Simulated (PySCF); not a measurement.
# C₆H₁₀Cl₂: a tour of settings

Aim: see how C₆H₁₀Cl₂ (`Cl[C@H]1CC[C@@H](Cl)CC1`) answers to the choice of functional, basis, grid and SCF options.

The runs use PySCF 2.14.0, with density-fitted response routines of our own; the level of theory stands in each step. All values are computed, except where a source is named. Atoms are numbered from 0 throughout.

### 1 The molecule as given

18 atoms, charge 0, multiplicity 1; geometry from: GFN2-xTB.

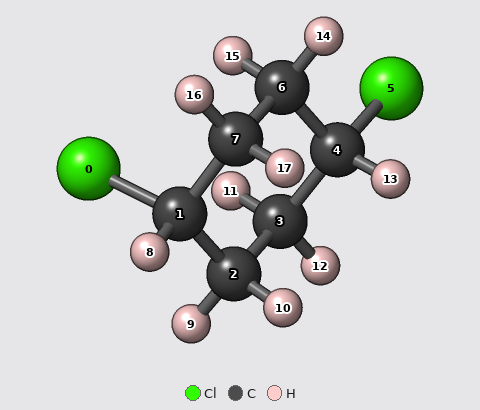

As it starts; chlorine green, carbon dark grey, hydrogen pink, atoms numbered.

### 2 Shielding tensors: BP86/pcSseg-1

Job settings and geometry (Å):

```
{"job": {"kind": "nmr", "xc": "BP86", "basis": "pcSseg-1", "pop": true}, "charge": 0, "multiplicity": 1}
Cl    -0.995068    -2.134975    -1.011169
C     -0.833086    -1.145822     0.479311
C      0.637317    -1.037186     0.861098
C      1.421855    -0.218998    -0.163680
C      0.790879     1.156362    -0.318549
Cl     1.716077     2.107361    -1.524855
C     -0.657252     1.037829    -0.768652
C     -1.453606     0.226438     0.252346
H     -1.387581    -1.693004     1.246501
H      1.073217    -2.033526     0.945304
H      0.696555    -0.556542     1.840901
H      1.406708    -0.731889    -1.126787
H      2.460275    -0.123098     0.156295
H      0.858954     1.719500     0.617073
H     -1.099475     2.028816    -0.879911
H     -0.692084     0.536782    -1.737413
H     -2.483424     0.116637    -0.090249
H     -1.469020     0.751630     1.210781
```

With the program's defaults for keys left out, this is: GIAO BP86/pcSseg-1 NMR shielding, non-relativistic, gas phase.

Command:

```console
$ OMP_NUM_THREADS=1 python probes_run.py task.json out
```

This one command runs all jobs of the session in turn.

What it wrote:

```text
coarse grid: 15968 points
cycle   1  E = -1154.9649416520  dE =  6.571e-01  |g| = 5.147e-01  |ddm| = 3.863e+00
cycle   2  E = -1154.9019663096  dE =  6.298e-02  |g| = 7.295e-01  |ddm| = 1.183e+00
cycle   3  E = -1155.0348973454  dE = -1.329e-01  |g| = 1.098e-01  |ddm| = 7.112e-01
cycle   4  E = -1155.0374766672  dE = -2.579e-03  |g| = 4.224e-02  |ddm| = 1.971e-01
cycle   5  E = -1155.0378328480  dE = -3.562e-04  |g| = 1.463e-02  |ddm| = 5.766e-02
cycle   6  E = -1155.0378846853  dE = -5.184e-05  |g| = 3.103e-03  |ddm| = 1.522e-02
cycle   7  E = -1155.0378868009  dE = -2.116e-06  |g| = 6.433e-04  |ddm| = 3.634e-03
final grid: 144464 points
cycle   8  E = -1155.0996156183  dE = -1.004e-04  |g| = 8.036e-03  |ddm| = 4.801e-02
cycle   9  E = -1155.0996072163  dE =  8.402e-06  |g| = 8.927e-03  |ddm| = 1.579e-02
cycle  10  E = -1155.0996251429  dE = -1.793e-05  |g| = 2.279e-03  |ddm| = 9.976e-03
cycle  11  E = -1155.0996262826  dE = -1.140e-06  |g| = 6.182e-04  |ddm| = 3.194e-03
cycle  12  E = -1155.0996263778  dE = -9.519e-08  |g| = 1.347e-04  |ddm| = 8.540e-04
cycle  13  E = -1155.0996263820  dE = -4.184e-09  |g| = 3.289e-05  |ddm| = 1.503e-04
cycle  14  E = -1155.0996263822  dE = -2.524e-10  |g| = 7.157e-06  |ddm| = 3.754e-05
converged SCF energy = -1155.0996263822

GIAO shielding tensors (ppm)
atom      isotropic    diamagn.    paramagn.     s11        s22        s33       span
  0 Cl     774.462    1147.260    -372.797    520.929    759.571   1042.886    521.957
  1 C      116.935     247.486    -130.551     84.114    108.824    157.866     73.752
  2 C      141.904     247.324    -105.419    131.203    138.056    156.454     25.251
  3 C      145.900     246.612    -100.712    131.139    137.636    168.925     37.786
  4 C      114.696     244.382    -129.686     85.312    109.931    148.844     63.532
  5 Cl     721.711    1145.569    -423.858    496.765    612.898   1055.470    558.706
  6 C      145.880     246.613    -100.733    131.091    137.640    168.910     37.819
  7 C      141.924     247.332    -105.407    131.280    138.053    156.440     25.160
  8 H       27.307      29.713      -2.406     22.332     26.272     33.318     10.986
  9 H       29.599      29.271       0.328     24.879     27.912     36.007     11.128
 10 H       29.938      30.514      -0.576     25.950     28.018     35.847      9.896
 11 H       29.224      29.445      -0.221     25.553     30.705     31.415      5.862
 12 H       29.763      29.146       0.617     24.412     29.316     35.560     11.147
 13 H       28.027      29.837      -1.810     23.136     29.707     31.238      8.101
 14 H       29.762      29.145       0.617     24.409     29.321     35.556     11.148
 15 H       29.227      29.448      -0.220     25.561     30.706     31.415      5.854
 16 H       29.597      29.264       0.333     24.879     27.906     36.008     11.129
 17 H       29.938      30.514      -0.576     25.952     28.016     35.844      9.892
```

It took 32 s on 1 thread of AMD EPYC 9R45, shared host; peak memory 0.72 GiB.

The references, computed at this level on geometries of the same kind, shield at (ppm): ¹H TMS 31.71, ¹³C TMS 182.3. Their shielding less the atom's gives the shift. The references are single molecules in the gas phase. Atoms listed in one row are averaged.

| atoms | environment | σ (ppm) | δ (ppm) |
| --- | --- | --- | --- |
| C1, C4 | sp3 CH bonded to Cl | 115.8 | 66.5 |
| C2, C3, C6, C7 | sp3 CH2 in a ring | 143.9 | 38.4 |
| H8, H13 | hydrogen on an sp3 CH bonded to Cl | 27.67 | 4.04 |
| H9, H11, H15, H16 | hydrogen on an sp3 CH2 in a ring | 29.41 | 2.30 |
| H10, H12, H14, H17 | hydrogen on an sp3 CH2 in a ring | 29.85 | 1.86 |
| Cl0, Cl5 | chlorine bonded to C | 748 | – |

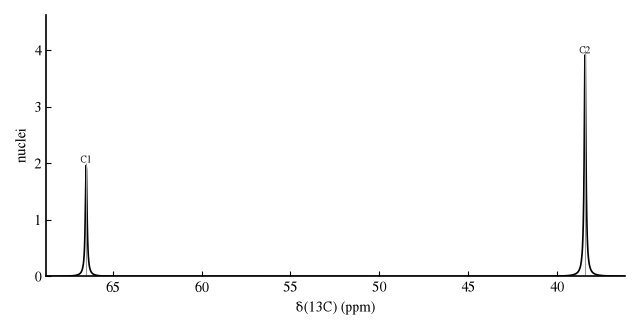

¹³C lines at the computed shifts, without couplings. Lines are broadened to a width of 0.11 ppm (Lorentzian).

Charges from the same density, by scheme (e):

| atoms | Mulliken | IAO | Hirshfeld | ESP fit |
| --- | --- | --- | --- | --- |
| Cl0, Cl5 | -0.10 | -0.13 | -0.07 | -0.15 |
| C1, C4 | -0.30 | -0.09 | 0.02 | -0.16 |
| C2, C3, C6, C7 | -0.12 | -0.26 | -0.07 | -0.10 |

Mulliken charges:

Cl0 -0.11; C1 -0.29; C2 -0.13; C3 -0.11; C4 -0.30; Cl5 -0.10; C6 -0.11; C7 -0.13; H8 0.15; H9 0.13; H10 0.11; H11 0.13; H12 0.12; H13 0.14; H14 0.12; H15 0.13; H16 0.13; H17 0.11

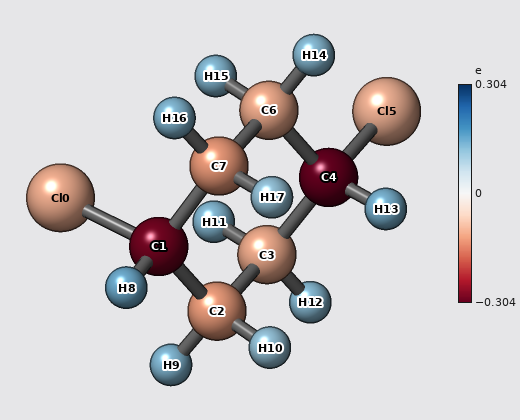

Mulliken charges, as colours on the atoms.

Mayer bond orders: Cl0–C1 1.00, C1–C2 1.02, C2–C3 1.04, C3–C4 0.99, C4–Cl5 1.03, C4–C6 0.99, C6–C7 1.04, C7–C1 1.02.

Ring of atoms C1, C2, C3, C4, C6, C7: NICS(0) -2.9, NICS(1) -2.9, NICS(1)zz 2.0 ppm (means of both faces). The ring holds saturated atoms, so no π current runs round it: these values come from its σ bonds, any local π bonds and neighbouring rings, and say nothing of aromaticity.

### 3 Spin-spin couplings: PBE0/3-21G in chloroform

The job, as its differences from that of step 2:

```diff
@@ -1,2 +1,2 @@
-{"job": {"kind": "nmr", "xc": "BP86", "basis": "pcSseg-1", "pop": true}, "charge": 0, "multiplicity": 1}
+{"job": {"kind": "j", "xc": "PBE0", "basis": "3-21G", "solvent": "chloroform"}, "charge": 0, "multiplicity": 1}
 Cl    -0.995068    -2.134975    -1.011169
```

With the program's defaults for keys left out, this is: PBE0/3-21G indirect spin-spin coupling, non-relativistic, IEF-PCM chloroform.

What it wrote:

```text
coarse grid: 15968 points
cycle   1  E = -1148.7064730105  dE =  2.904e-01  |g| = 3.416e-01  |ddm| = 4.081e+00
cycle   2  E = -1148.7085940665  dE = -2.121e-03  |g| = 3.542e-01  |ddm| = 9.049e-01
cycle   3  E = -1148.7393034575  dE = -3.071e-02  |g| = 3.573e-02  |ddm| = 3.955e-01
cycle   4  E = -1148.7395583460  dE = -2.549e-04  |g| = 1.737e-02  |ddm| = 6.122e-02
cycle   5  E = -1148.7396351645  dE = -7.682e-05  |g| = 3.541e-03  |ddm| = 2.999e-02
cycle   6  E = -1148.7396385525  dE = -3.388e-06  |g| = 6.153e-04  |ddm| = 5.932e-03
final grid: 144464 points
cycle   7  E = -1148.8114226385  dE = -4.397e-05  |g| = 7.282e-03  |ddm| = 2.707e-02
cycle   8  E = -1148.8114165608  dE =  6.078e-06  |g| = 8.659e-03  |ddm| = 1.991e-02
cycle   9  E = -1148.8114363584  dE = -1.980e-05  |g| = 5.437e-04  |ddm| = 1.223e-02
cycle  10  E = -1148.8114364333  dE = -7.489e-08  |g| = 1.553e-04  |ddm| = 8.938e-04
cycle  11  E = -1148.8114364392  dE = -5.867e-09  |g| = 3.340e-05  |ddm| = 2.012e-04
cycle  12  E = -1148.8114364394  dE = -2.660e-10  |g| = 8.976e-06  |ddm| = 4.955e-05
converged SCF energy = -1148.8114364394

Indirect spin-spin couplings (Hz)
  i      j    bonds     total        FC       PSO       DSO        SD
  1 C    2 C    1     29.015    29.325    -0.615     0.305         -
  1 C    3 C    2     -2.302    -2.317    -0.063     0.078         -
  1 C    4 C    3      1.353     1.336    -0.051     0.069         -
  1 C    6 C    2     -2.304    -2.319    -0.063     0.078         -
  1 C    7 C    1     29.017    29.329    -0.616     0.305         -
  1 C    8 H    1    119.974   118.551     0.108     1.315         -
  1 C    9 H    2     -4.997    -5.028    -0.088     0.118         -
  1 C   10 H    2      1.223     0.974     0.092     0.157         -
  1 C   11 H    3      1.991     1.837    -0.052     0.206         -
  1 C   12 H    3      5.874     6.026     0.144    -0.297         -
  1 C   14 H    3      5.876     6.028     0.144    -0.297         -
  1 C   15 H    3      1.995     1.840    -0.052     0.207         -
  1 C   16 H    2     -4.992    -5.022    -0.088     0.118         -
  1 C   17 H    2      1.235     0.986     0.092     0.157         -
  2 C    3 C    1     28.520    28.421    -0.177     0.277         -
  2 C    4 C    2     -1.168    -1.154    -0.099     0.085         -
  2 C    6 C    3      1.425     1.421    -0.034     0.038         -
  2 C    7 C    2     -1.148    -1.079    -0.127     0.057         -
  2 C    8 H    2     -2.241    -2.278    -0.013     0.050         -
  2 C    9 H    1    107.175   105.213     0.838     1.124         -
  2 C   10 H    1    103.716   101.685     0.892     1.138         -
  2 C   11 H    2     -4.005    -4.180     0.066     0.109         -
  2 C   12 H    2     -3.256    -3.389     0.101     0.031         -
  2 C   13 H    3      1.092     0.960    -0.054     0.185         -
  2 C   14 H    4     -0.441    -0.282     0.141    -0.300         -
  2 C   15 H    4     -0.241    -0.240     0.039    -0.040         -
  2 C   16 H    3      4.822     5.035     0.148    -0.362         -
  2 C   17 H    3      0.815     0.717    -0.040     0.138         -
  3 C    4 C    1     29.045    29.339    -0.609     0.315         -
  3 C    6 C    2     -1.444    -1.427    -0.084     0.068         -
  3 C    7 C    3      1.421     1.418    -0.034     0.038         -
  3 C    8 H    3      4.130     4.304     0.164    -0.338         -
  3 C    9 H    2     -3.095    -3.243     0.097     0.051         -
  3 C   10 H    2     -3.697    -3.807     0.058     0.052         -
  3 C   11 H    1    107.430   105.369     0.792     1.269         -
  3 C   12 H    1    106.727   104.704     0.867     1.156         -
  3 C   13 H    2     -2.243    -2.320    -0.021     0.098         -
  3 C   14 H    3      4.258     4.454     0.154    -0.350         -
  3 C   15 H    3      1.993     1.827    -0.059     0.224         -
  3 C   16 H    4     -0.582    -0.425     0.145    -0.302         -
  3 C   17 H    4     -0.197    -0.198     0.060    -0.058         -
  4 C    6 C    1     29.035    29.328    -0.608     0.315         -
  4 C    7 C    2     -1.168    -1.154    -0.099     0.084         -
  4 C    8 H    4     -0.628    -0.546     0.157    -0.240         -
  4 C    9 H    3      7.629     7.721     0.193    -0.285         -
  4 C   10 H    3      1.780     1.546    -0.001     0.236         -
  4 C   11 H    2     -4.728    -4.830    -0.108     0.210         -
  4 C   12 H    2     -4.842    -4.883    -0.087     0.129         -
  4 C   13 H    1    118.434   116.955     0.083     1.396         -
  4 C   14 H    2     -4.841    -4.882    -0.087     0.128         -
  4 C   15 H    2     -4.733    -4.836    -0.108     0.210         -
  4 C   16 H    3      7.620     7.712     0.193    -0.285         -
  4 C   17 H    3      1.778     1.544    -0.001     0.235         -
  6 C    7 C    1     28.514    28.415    -0.177     0.276         -
  6 C    8 H    3      4.130     4.304     0.164    -0.338         -
  6 C    9 H    4     -0.582    -0.425     0.145    -0.302         -
  6 C   10 H    4     -0.197    -0.199     0.060    -0.058         -
  6 C   11 H    3      1.987     1.822    -0.059     0.224         -
  6 C   12 H    3      4.260     4.456     0.154    -0.350         -
  6 C   13 H    2     -2.248    -2.325    -0.021     0.098         -
  6 C   14 H    1    106.751   104.728     0.867     1.156         -
  6 C   15 H    1    107.422   105.361     0.792     1.269         -
  6 C   16 H    2     -3.094    -3.242     0.097     0.051         -
  6 C   17 H    2     -3.699    -3.810     0.058     0.052         -
  7 C    8 H    2     -2.247    -2.284    -0.014     0.051         -
  7 C    9 H    3      4.821     5.034     0.148    -0.362         -
  7 C   10 H    3      0.816     0.718    -0.040     0.137         -
  7 C   11 H    4     -0.240    -0.239     0.039    -0.041         -
  7 C   12 H    4     -0.442    -0.283     0.141    -0.300         -
  7 C   13 H    3      1.092     0.960    -0.053     0.185         -
  7 C   14 H    2     -3.254    -3.386     0.101     0.031         -
  7 C   15 H    2     -4.005    -4.181     0.066     0.109         -
  7 C   16 H    1    107.165   105.204     0.838     1.123         -
  7 C   17 H    1    103.717   101.687     0.892     1.138         -
  8 H    9 H    3      2.531     2.414     0.028     0.089         -
  8 H   10 H    3      2.399     2.175    -0.095     0.319         -
  8 H   11 H    4     -1.335    -0.488     0.609    -1.456         -
  8 H   12 H    4     -0.472     0.285     0.763    -1.520         -
  8 H   13 H    5     -0.229     0.120     0.421    -0.770         -
  8 H   14 H    4     -0.471     0.285     0.763    -1.519         -
  8 H   15 H    4     -1.333    -0.487     0.609    -1.455         -
  8 H   16 H    3      2.529     2.412     0.028     0.089         -
  8 H   17 H    3      2.398     2.173    -0.096     0.322         -
  9 H   10 H    2    -14.516   -13.808     0.862    -1.570         -
  9 H   11 H    3      3.013     2.749    -0.096     0.360         -
  9 H   12 H    3      2.680     2.602     0.011     0.067         -
  9 H   13 H    4     -0.949    -0.356     0.612    -1.205         -
  9 H   14 H    5     -0.628     0.282     0.760    -1.670         -
  9 H   15 H    5     -0.418     0.144     0.441    -1.003         -
  9 H   16 H    4      0.913     1.858     0.768    -1.713         -
  9 H   17 H    4     -0.722     0.006     0.614    -1.342         -
 10 H   11 H    3      7.934     9.223     0.995    -2.284         -
 10 H   12 H    3      2.800     2.719    -0.057     0.138         -
 10 H   13 H    4      0.828    -0.238    -0.774     1.840         -
 10 H   14 H    5     -0.418     0.078     0.455    -0.952         -
 10 H   15 H    5     -0.681     0.006     0.622    -1.309         -
 10 H   16 H    4     -0.722     0.007     0.614    -1.343         -
 10 H   17 H    4      1.020     0.145    -0.751     1.626         -
 11 H   12 H    2    -13.181   -12.748     0.831    -1.264         -
 11 H   13 H    3      7.236     8.504     0.970    -2.238         -
 11 H   14 H    4     -0.977    -0.305     0.599    -1.271         -
 11 H   15 H    4      1.042    -0.333    -0.888     2.263         -
 11 H   16 H    5     -0.419     0.143     0.441    -1.003         -
 11 H   17 H    5     -0.681     0.006     0.622    -1.309         -
 12 H   13 H    3      3.189     2.956    -0.061     0.294         -
 12 H   14 H    4      0.446     1.372     0.772    -1.698         -
 12 H   15 H    4     -0.975    -0.303     0.599    -1.271         -
 12 H   16 H    5     -0.627     0.283     0.760    -1.670         -
 12 H   17 H    5     -0.418     0.079     0.455    -0.952         -
 13 H   14 H    3      3.190     2.957    -0.061     0.294         -
 13 H   15 H    3      7.240     8.509     0.970    -2.239         -
 13 H   16 H    4     -0.952    -0.359     0.612    -1.205         -
 13 H   17 H    4      0.822    -0.243    -0.773     1.838         -
 14 H   15 H    2    -13.186   -12.752     0.832    -1.265         -
 14 H   16 H    3      2.679     2.601     0.010     0.068         -
 14 H   17 H    3      2.799     2.718    -0.056     0.137         -
 15 H   16 H    3      3.010     2.747    -0.096     0.359         -
 15 H   17 H    3      7.939     9.228     0.995    -2.284         -
 16 H   17 H    2    -14.516   -13.809     0.861    -1.568         -
```

Wall time 9.6 s (1 thread of AMD EPYC 9R45, shared host); peak memory 0.79 GiB.

The basis is not made for couplings: without tight functions at the nuclei these values are rough.

A choice of the couplings up to four bonds, sorted by the number of bonds, with means over like pairs; isotopes 13C, 1H:

| pair | bonds | J (Hz) | Fermi contact (Hz) | dihedral (°) |
| --- | --- | --- | --- | --- |
| C1–H8 | 1 | 119.2 | 117.8 | – |
| C2–H9 | 1 | 107.3 | 105.3 | – |
| C2–H10 | 1 | 105.2 | 103.2 | – |
| C1–C2 | 1 | 29.0 | 29.3 | – |
| C2–C3 | 1 | 28.5 | 28.4 | – |
| H9–H10 | 2 | -13.8 | -13.3 | – |
| C1–H9 | 2 | -4.9 | -4.9 | – |
| C2–H11 | 2 | -3.5 | -3.7 | – |
| C2–H12 | 2 | -3.5 | -3.6 | – |
| C2–H8 | 2 | -2.2 | -2.3 | – |
| C1–H10 | 2 | -1.8 | -2.0 | – |
| C1–C3 | 2 | -1.7 | -1.7 | – |
| C2–C7 | 2 | -1.3 | -1.3 | – |
| H9–H12 | 3 | 5.3 | 5.9 | – |
| H8–H9 | 3 | 4.9 | 5.5 | – |
| C1–H11 | 3 | 4.8 | 4.8 | – |
| C1–H12 | 3 | 3.8 | 3.8 | – |
| C2–H16 | 3 | 3.4 | 3.4 | – |
| H9–H11 | 3 | 3.0 | 2.7 | 58 |
| H10–H12 | 3 | 2.8 | 2.7 | 58 |
| H8–H10 | 3 | 2.8 | 2.6 | -57 |
| C2–H13 | 3 | 2.6 | 2.6 | – |
| H8–H11 | 4 | -1.1 | -0.4 | – |

Means hide unlike values in this fixed geometry: C1–H10 from -4.8 to 1.2 Hz; H9–H12 from 2.7 to 7.9 Hz; H8–H9 from 2.5 to 7.2 Hz. They hold only if the pairs exchange fast.

The spin-dipole term was not solved, so all couplings lack that part.

The response was solved for the nuclei of C, H alone, so couplings that need other nuclei can be missing.

Quadrupole couplings from the field gradients of the same density:

| atom | isotope | eQq/h (MHz) | η |
| --- | --- | --- | --- |
| Cl5 | 35Cl | -61.9 | 0.01 |
| Cl0 | 35Cl | -61.4 | 0.00 |

Joined with the shifts from before (BP86/pcSseg-1, unscaled), the couplings predict the line list below for 600 MHz. Couplings to quadrupolar nuclei are left out.

¹H NMR δ 4.04 (ttt, J = 4.9, 2.8, 1.1 Hz, 2H), 2.30 (dtd, J = 13.8, 5.1, 1.1 Hz, 4H), 1.86 (ddd, J = 13.8, 5.3, 2.8 Hz, 4H). The letters are first-order; like nuclei with unlike couplings give more lines.

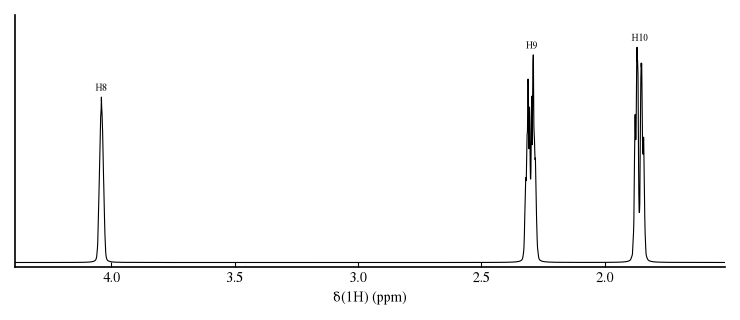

Simulated proton spectrum at 600 MHz, by exact diagonalisation of each spin system; lines 1.2 Hz wide, exchangeable protons uncoupled.

### 4 Nuclear shieldings: WP04/pcSseg-0

The job, as its differences from that of step 3:

```diff
@@ -1,2 +1,2 @@
-{"job": {"kind": "j", "xc": "PBE0", "basis": "3-21G", "solvent": "chloroform"}, "charge": 0, "multiplicity": 1}
+{"job": {"kind": "nmr", "xc": "WP04", "basis": "pcSseg-0", "pop": true}, "charge": 0, "multiplicity": 1}
 Cl    -0.995068    -2.134975    -1.011169
```

Method: GIAO WP04/pcSseg-0 NMR shielding, non-relativistic, gas phase.

What it wrote:

```text
coarse grid: 15968 points
cycle   1  E = -1167.8182538076  dE =  6.060e-01  |g| = 5.425e-01  |ddm| = 4.247e+00
cycle   2  E = -1167.8096504863  dE =  8.603e-03  |g| = 5.849e-01  |ddm| = 1.678e+00
cycle   3  E = -1167.8943621100  dE = -8.471e-02  |g| = 7.726e-02  |ddm| = 7.612e-01
cycle   4  E = -1167.8957600303  dE = -1.398e-03  |g| = 1.861e-02  |ddm| = 1.069e-01
cycle   5  E = -1167.8958372381  dE = -7.721e-05  |g| = 7.988e-03  |ddm| = 4.656e-02
cycle   6  E = -1167.8958542088  dE = -1.697e-05  |g| = 1.008e-03  |ddm| = 1.478e-02
cycle   7  E = -1167.8958544939  dE = -2.851e-07  |g| = 1.944e-04  |ddm| = 2.740e-03
final grid: 144464 points
cycle   8  E = -1167.9816743799  dE = -6.047e-05  |g| = 5.313e-03  |ddm| = 5.767e-02
cycle   9  E = -1167.9816685153  dE =  5.865e-06  |g| = 6.985e-03  |ddm| = 1.545e-02
cycle  10  E = -1167.9816811702  dE = -1.265e-05  |g| = 7.791e-04  |ddm| = 1.085e-02
cycle  11  E = -1167.9816813410  dE = -1.708e-07  |g| = 2.461e-04  |ddm| = 1.990e-03
cycle  12  E = -1167.9816813558  dE = -1.478e-08  |g| = 3.381e-05  |ddm| = 3.094e-04
cycle  13  E = -1167.9816813561  dE = -2.965e-10  |g| = 7.726e-06  |ddm| = 6.957e-05
converged SCF energy = -1167.9816813561

GIAO shielding tensors (ppm)
atom      isotropic    diamagn.    paramagn.     s11        s22        s33       span
  0 Cl     803.851    1148.194    -344.343    562.628    764.508   1084.416    521.788
  1 C      117.221     247.941    -130.720     79.346    110.317    162.000     82.654
  2 C      145.668     244.380     -98.712    136.791    138.969    161.244     24.453
  3 C      149.358     242.972     -93.614    132.433    143.462    172.178     39.745
  4 C      115.928     244.212    -128.284     80.424    110.965    156.395     75.971
  5 Cl     765.917    1146.881    -380.964    554.606    655.872   1087.274    532.668
  6 C      149.336     242.977     -93.640    132.384    143.469    172.155     39.771
  7 C      145.687     244.393     -98.705    136.851    138.973    161.238     24.386
  8 H       29.574      31.905      -2.330     24.975     28.283     35.465     10.490
  9 H       31.523      30.340       1.183     26.590     29.701     38.276     11.686
 10 H       31.872      29.946       1.926     27.780     29.881     37.955     10.174
 11 H       31.162      27.878       3.284     27.285     32.430     33.771      6.486
 12 H       31.687      30.071       1.616     26.014     31.183     37.863     11.849
 13 H       30.165      29.665       0.500     25.678     31.689     33.127      7.449
 14 H       31.686      30.073       1.613     26.012     31.187     37.860     11.848
 15 H       31.164      27.882       3.283     27.292     32.430     33.771      6.479
 16 H       31.521      30.334       1.187     26.591     29.696     38.277     11.686
 17 H       31.871      29.947       1.924     27.782     29.880     37.952     10.170
```

Run time: 7.9 s. Hardware: 1 thread of AMD EPYC 9R45, shared host; peak memory 0.62 GiB.

This run: σ C1 116.6, C2 147.5, Cl0 785, H8 29.87, H9 31.34 ppm (means over like atoms).

(Part 1 of 2 ends here.)
